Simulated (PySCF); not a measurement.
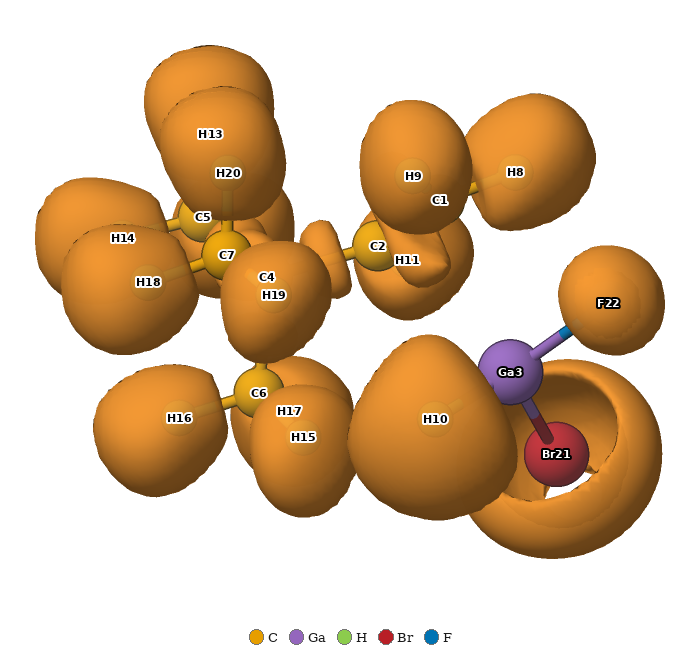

The picture shows: C6H12···BrFGaH. Isosurface of the ELF at 0.8 (orange), seen at a tilt. Core shells and regions of very low density are left out.

Geometry: GFN2-xTB.

Level of theory: PBE0-D3(BJ)/def2-SVPD, SCF density, gas phase in PySCF 2.14.0.

```xyz
22

C    -1.8204    0.2153    1.0753
C    -0.8770   -0.6928    0.7914
Ga   -2.7969    0.0251   -1.2470
C     0.5200   -0.4384    0.2991
C     1.4820   -1.0070    1.3527
C     0.7012   -1.2012   -1.0204
C     0.8104    1.0457    0.0816
H    -2.7519   -0.0859    1.5451
H    -1.6332    1.2817    1.0372
H    -1.9770    0.8970   -2.1832
H    -1.0941   -1.7443    0.9646
H     1.3143   -2.0721    1.4941
H     1.3430   -0.5048    2.3077
H     2.5103   -0.8604    1.0319
H     0.0341   -0.8006   -1.7881
H     1.7241   -1.1008   -1.3746
H     0.4800   -2.2589   -0.8933
H     1.8149    1.1706   -0.3154
H     0.1076    1.4773   -0.6335
H     0.7448    1.5966    1.0177
Br   -3.0680   -2.2063   -1.5928
F    -4.1943    0.8805   -0.6221
```

What do the ELF domains correspond to?

The surface consists of five regions between bonded C–C atoms (shared pairs), 13 regions around hydrogen nuclei, one ring or bowl of non-bonding electrons around Br and one region wrapped around F (its valence shell). Profiles from the grid: C1···Ga3 (2.53 Å): the ELF peaks at about 0.75 in the valence shell of C, 0.9 Å from its nucleus, and is about 0.25 at the midpoint. C–C (1.34 Å): the ELF peaks at about 0.95 between the atoms; a short, multiple covalent bond.

Cost: the PySCF run behind this (22 atoms in its input) took 3.2 min of wall time on one thread of Arm Neoverse V1, with a peak memory of 1.1 GiB. The host was shared with other jobs, which can slow a run.
